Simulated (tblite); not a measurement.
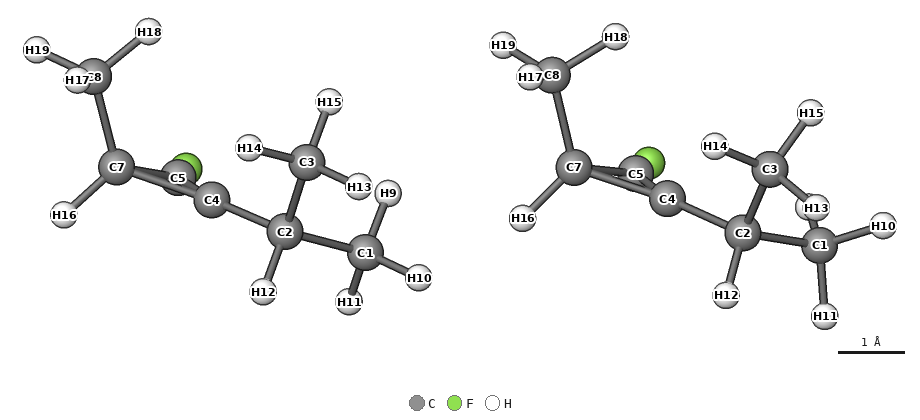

Two geometries of C$_{7}$H$_{11}$F, drawn at one scale. One is the start of a relaxation, the other its converged end. The picture is a ball-and-stick view, seen from a free direction.

These are results of GFN2-xTB geometry optimisation, gas phase (tblite), not measurements. 

### Which geometry has the lower energy?

The left one is the relaxed one. The largest move after the best rigid fit is that of an H atom, 0.81 Å. By element the largest moves are H 0.81 Å, C 0.14 Å, F 0.10 Å. Among the contacts that change: C–H 1.139 → 1.087 Å, C–C 1.343 → 1.297 Å, C–F 1.369 → 1.327 Å, C–C 1.494 → 1.530 Å. Among the angles between lasting bonds that change: C–C–H 119.5° → 113.2°, C–C–C 115.3° → 121.0°, C–C–H 105.5° → 110.2°. Groups turn about C–C by about 40°. After 87 geometry steps the energy has fallen by 13.1 kcal/mol. The run took 0.55 s on 1 thread of Arm Neoverse V1, with other jobs on the host.
